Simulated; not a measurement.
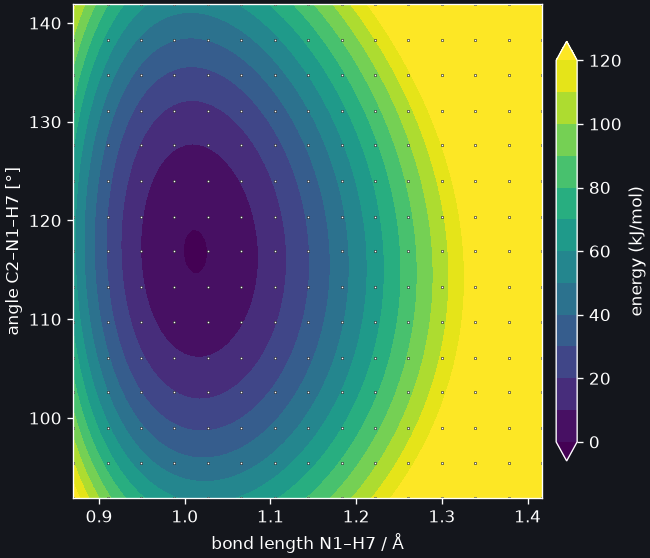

Energy landscape of C2H2BrNSe, SMILES NC1=C(Br)[Se]1. First axis: bond length N1–H7. Second axis: angle C2–N1–H7. Nothing is relaxed (all other coordinates rigid). Grid: 15 × 15 points. Points are written as (first, second). Energies are in kJ/mol, from the lowest grid point. These are results of RKS PBE0-D4/def2-SVP, not measurements.

Drawn: filled contours, dots at the grid points, one colour for all values above the top of the scale. Between grid points the surface is interpolated. 

### Summarise what can be read from the map.

The lowest grid point is at (1.027 Å, 116.9°). No other kind of well shows on this grid. The highest grid point, (1.417 Å, 141.9°), lies 236 kJ/mol above the lowest. Round the minimum the two coordinates are nearly uncoupled.

Grid values (kJ/mol):

```tsv
angle C2–N1–H7 ↓, bond length N1–H7 →	0.870	0.910	0.949	0.988	1.027	1.066	1.105	1.144	1.183	1.222	1.261	1.300	1.339	1.378	1.417
141.9	113	80	62	54	54	61	72	87	105	125	146	168	191	214	236
138.3	99	67	48	40	40	46	58	72	90	110	131	153	175	198	221
134.7	87	55	36	28	28	34	45	60	77	97	118	140	162	185	207
131.1	78	45	27	18	18	24	35	49	67	86	107	129	151	173	196
127.6	71	38	19	11	10	16	27	41	59	78	98	120	142	164	187
124.0	65	33	14	5	5	10	21	35	52	71	92	113	135	157	179
120.4	63	30	11	2	1	7	17	31	48	67	87	109	130	152	174
116.9	62	29	10	1	0	5	16	29	46	65	85	106	128	149	171
113.3	64	31	11	2	1	6	16	30	46	65	85	106	127	149	170
109.7	68	35	15	6	4	9	19	33	49	67	87	107	129	150	171
106.1	75	41	22	12	10	15	24	38	54	72	91	111	132	153	174
102.6	84	50	30	20	18	23	32	45	60	78	97	117	138	159	180
99.0	96	62	41	31	29	33	42	54	70	87	106	126	146	166	187
95.4	111	76	55	45	42	46	54	66	81	98	117	136	156	176	196
91.9	128	93	71	61	58	61	69	81	95	112	130	149	168	188	207
```

Each point was launched as `dft run input.yaml --threads 1 --pin off --max-ram 2560MiB --backend cpu --events-out ev --progress --plain --runs-dir out`. The whole map (225 points run) took 24 min on 1 thread of Arm Neoverse V2, with other jobs on the host.
